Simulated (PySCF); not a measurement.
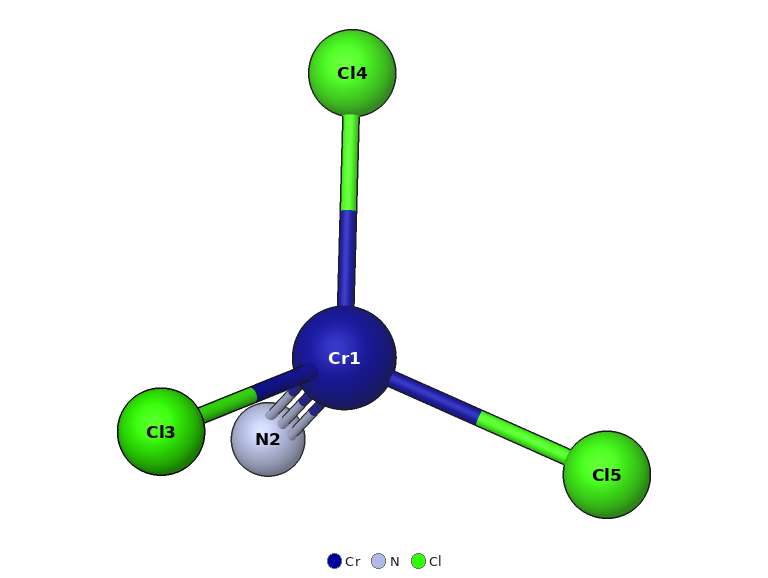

Charge 0, singlet. Computed geometry: PBE0-D3(BJ)/def2-SVP optimisation. No frequency run is at hand to confirm it as a minimum. Method: delta-SCF UKS SCAN, pcX-2 on the ionised atom (unc-x2c-TZVPall on a metal), pcseg-1 elsewhere, spin-free X2C (PySCF 2.14.0).

Give the core-electron binding energies (to vacuum; p and d levels without spin–orbit splitting) of Cr1 2p, N2 1s, Cl3 1s, Cl3 2p.

```tsv
atom	level	binding energy (eV)
Cr1	2p	588.4
N2	1s	406.0
Cl3	1s	2828.9
Cl3	2p	206.8
```

The PySCF run behind this (5 atoms in its input) took 41 s (wall time) on one thread (processor not recorded).
